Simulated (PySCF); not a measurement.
**CH3Cl3Ti: excited-state calculation**

CH3Cl3Ti, SMILES [CH3][Ti]([Cl])([Cl])[Cl], computed with TDDFT CAM-B3LYP/def2-SVPD, vertical, gas phase, core orbitals frozen in the response (PySCF 2.14.0).

The geometry comes from this level: PBE0-D3(BJ)/def2-SVP. It belongs to a series of runs on one base structure; here: one ligand: Cl to Me.

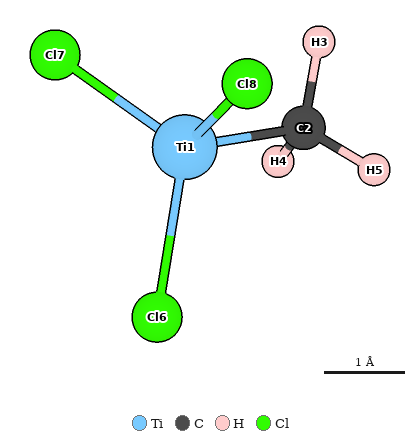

**Figure 1.** The structure as given in the input (ball-and-stick view, seen at a tilt; atoms are numbered from 1 in the order of the input). Sticks mark near contacts.

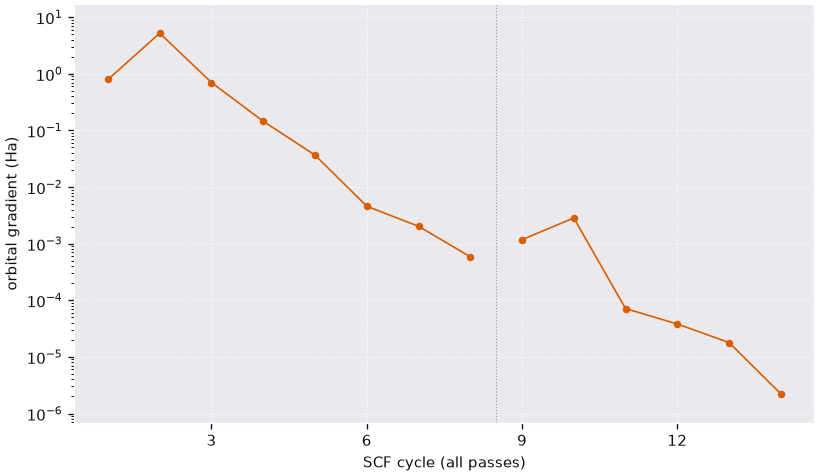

**Figure 2.** Convergence of the self-consistent field: orbital gradient against the SCF cycle. The dotted line marks the change from a coarse to the final integration grid. The first 8 cycles use a coarse grid, the final grid takes over at cycle 9, and the field converges after 14 cycles in all.

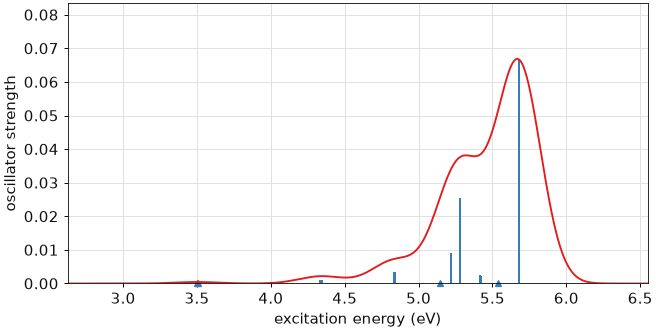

**Figure 3.** Computed excitations as sticks (degenerate states added up, dark ones marked on the axis), with a Gaussian envelope of 0.35 eV full width at half maximum, scaled to the tallest. Of the 15 states the lowest lies at 3.50 eV (f = 0.000); the strongest line is at 5.68 eV, or 218 nm (f = 0.067, summed over 2 states that lie within 0.004 eV).

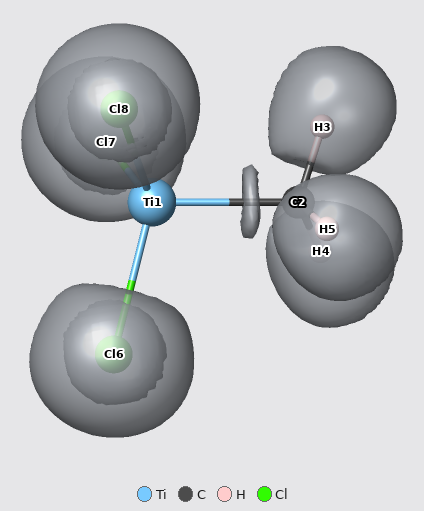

**Figure 4.** Isosurface of the electron localisation function at 0.8 (grey), seen face on. Only the valence region is drawn (cores and ρ < 0.01 e/Å³ removed). Along the contacts the grid gives the following. C–Ti (2.01 Å): the ELF peaks at about 0.90 in the valence shell of C, 0.7 Å from its nucleus, and is about 0.65 at the midpoint. Ti–Cl (2.17 Å): the ELF peaks at about 0.85 in the valence shell of Cl, 0.8 Å from its nucleus, and is about 0.40 at the midpoint.

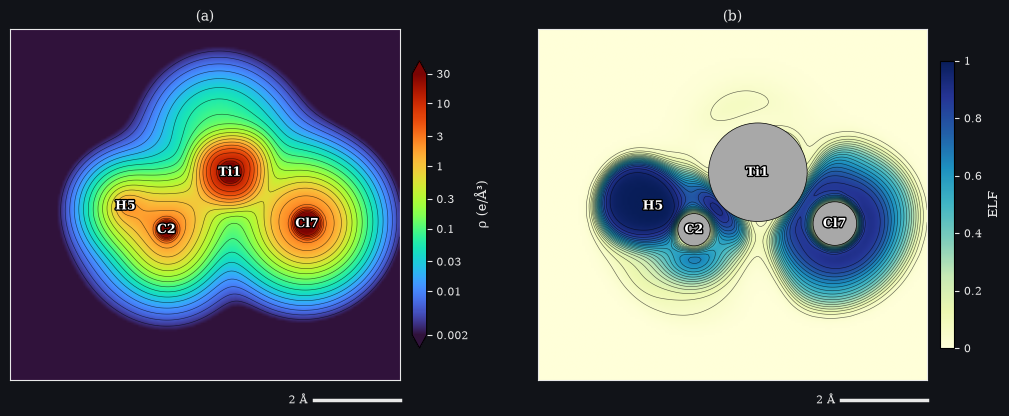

**Figure 5.** (a) electron density; (b) ELF on the plane of atoms Ti1, C2 and H5. Grey discs, where drawn, cover atomic cores. Ti–Cl (2.17 Å): ρ at the midpoint is about 0.7 e/Å³; the ELF peaks at about 0.85 in the valence shell of Cl, 0.8 Å from its nucleus, and is about 0.40 at the midpoint.

These pictures come from the run below.

Input file
```
{"job": {"kind": "uv", "xc": "CAM-B3LYP", "basis": "def2-SVPD", "ip": false, "nstates": 15}, "charge": 0, "multiplicity": 1}
Ti    -0.099203    -0.007415    -0.933325
C      0.158090    -0.014474     1.057216
H     -0.839067     0.032074     1.524010
H      0.760496     0.867516     1.327777
H      0.677304    -0.946715     1.331589
Cl     1.915600    -0.010214    -1.733891
Cl    -1.211811     1.809544    -1.322454
Cl    -1.223179    -1.815976    -1.334621
```

The first line tells a small driver script what to run in PySCF; the rest is the geometry in Å.

Command:
```bash
OMP_NUM_THREADS=1 python <driver script> task.json out
```

Output
```
coarse grid: 39000 points
cycle   1  E = -2269.4563703696  dE =  2.433e-01  |g| = 7.934e-01  |ddm| = 3.308e+00
cycle   2  E = -2265.0852556958  dE =  4.371e+00  |g| = 5.219e+00  |ddm| = 3.503e+00
cycle   3  E = -2269.5548941311  dE = -4.470e+00  |g| = 7.020e-01  |ddm| = 2.273e+00
cycle   4  E = -2269.6652223187  dE = -1.103e-01  |g| = 1.449e-01  |ddm| = 5.159e-01
cycle   5  E = -2269.6705623473  dE = -5.340e-03  |g| = 3.670e-02  |ddm| = 1.473e-01
cycle   6  E = -2269.6709306985  dE = -3.684e-04  |g| = 4.580e-03  |ddm| = 5.530e-02
cycle   7  E = -2269.6709447614  dE = -1.406e-05  |g| = 2.028e-03  |ddm| = 1.055e-02
cycle   8  E = -2269.6709471349  dE = -2.374e-06  |g| = 5.870e-04  |ddm| = 4.889e-03
final grid: 75816 points
cycle   9  E = -2269.6708617204  dE =  1.495e-07  |g| = 1.175e-03  |ddm| = 2.768e-03
cycle  10  E = -2269.6708599421  dE =  1.778e-06  |g| = 2.843e-03  |ddm| = 3.827e-03
cycle  11  E = -2269.6708621115  dE = -2.169e-06  |g| = 7.131e-05  |ddm| = 2.775e-03
cycle  12  E = -2269.6708621144  dE = -2.879e-09  |g| = 3.810e-05  |ddm| = 1.393e-04
cycle  13  E = -2269.6708621155  dE = -1.096e-09  |g| = 1.791e-05  |ddm| = 1.079e-04
cycle  14  E = -2269.6708621156  dE = -1.073e-10  |g| = 2.227e-06  |ddm| = 2.928e-05
converged SCF energy = -2269.6708621156

Static polarisability (au): isotropic 92.334, principal 89.035 93.803 94.165

Singlet excitations
state   eV       nm        f      main configurations
  1   3.4982    354.4   0.00022   H->L 0.90
  2   3.5039    353.8   0.00024   H->L+1 0.90
  3   4.3348    286.0   0.00110   H->L+2 0.91
  4   4.3478    285.2   0.00113   H->L+3 0.91
  5   4.8317    256.6   0.00340   H-1->L 0.88
  6   4.8378    256.3   0.00354   H-1->L+1 0.87
  7   5.1477    240.9   0.00000   H-3->L 0.42, H-2->L+1 0.42
  8   5.2216    237.4   0.00895   H-2->L 0.44, H-3->L+1 0.39
  9   5.2797    234.8   0.01255   H-2->L+1 0.32, H-3->L 0.32, H-4->L 0.10
 10   5.2832    234.7   0.01296   H-3->L+1 0.35, H-2->L 0.29, H-4->L+1 0.10
 11   5.4137    229.0   0.00241   H-1->L+2 0.56, H-4->L 0.31
 12   5.4209    228.7   0.00211   H-1->L+3 0.54, H-4->L+1 0.33
 13   5.5384    223.9   0.00000   H-5->L+1 0.36, H-6->L 0.34, H-2->L+2 0.09
 14   5.6771    218.4   0.03363   H-4->L 0.20, H-2->L+2 0.19, H-3->L+3 0.17
 15   5.6780    218.4   0.03323   H-3->L+2 0.19, H-4->L+1 0.18, H-2->L+3 0.18

Triplet excitations (Tamm-Dancoff, eV): 3.1036 3.1096 3.9594 3.9730
```

Key numbers

- outcome: converged
- total energy: −2269.670862 hartree
- HOMO: −10.55 eV
- LUMO: −2.17 eV
- dipole moment: 1.74 D
- mean polarisability: 92.33 a.u.
- lowest singlet excitation: 3.50 eV
- hardware: 1 CPU thread, shared host
- wall time: 60 s
- peak memory: 0.76 GiB

Hardware: one thread of AMD EPYC. The machine was shared with other jobs.
